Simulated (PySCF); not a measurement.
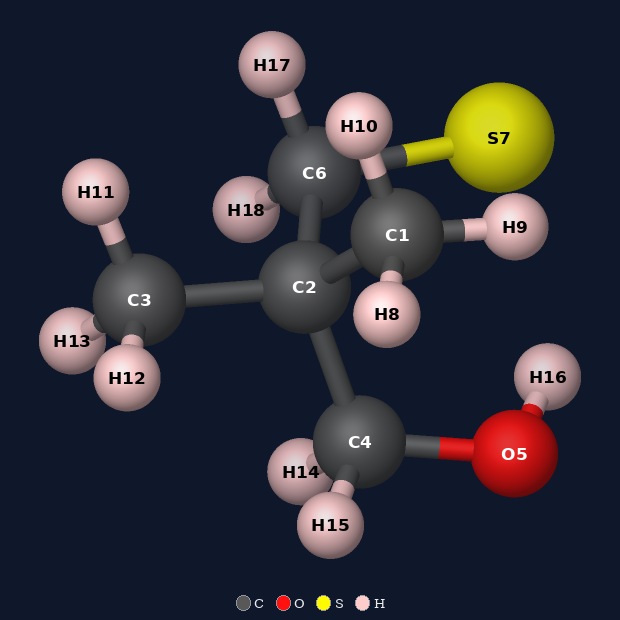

State: neutral, doublet. The computed structure is the end point of a GFN2-xTB optimisation. No frequency run is at hand to confirm it as a minimum. Properties computed with UKS B3LYP, pcH-1 on C H O S, non-relativistic (PySCF 2.14.0).

Give the isotropic hyperfine couplings (Fermi-contact term alone) of C1, C2, C3, C4, O5, C6, S7, H8, H9, H10, H11, H12, H13, H14, H15, H16, H17, H18.

```csv
atom,isotope,a_iso (MHz)
C1,13C,0.6
C2,13C,7.2
C3,13C,−1.8
C4,13C,−1.0
O5,17O,0.8
C6,13C,−15.7
S7,33S,17.5
H8,1H,−1.0
H9,1H,5.4
H10,1H,0.1
H11,1H,0.8
H12,1H,1.7
H13,1H,−0.1
H14,1H,0.0
H15,1H,1.7
H16,1H,0.5
H17,1H,11.8
H18,1H,106.7
```

The run warned: orbitally degenerate or nearly so: second-order g, spin-orbit hyperfine and D do not apply.

Cost: the PySCF run behind this (18 atoms in its input) took 95 s of wall time on one thread of Arm Neoverse V2, with a peak memory of 0.96 GiB. The host was shared with other jobs.
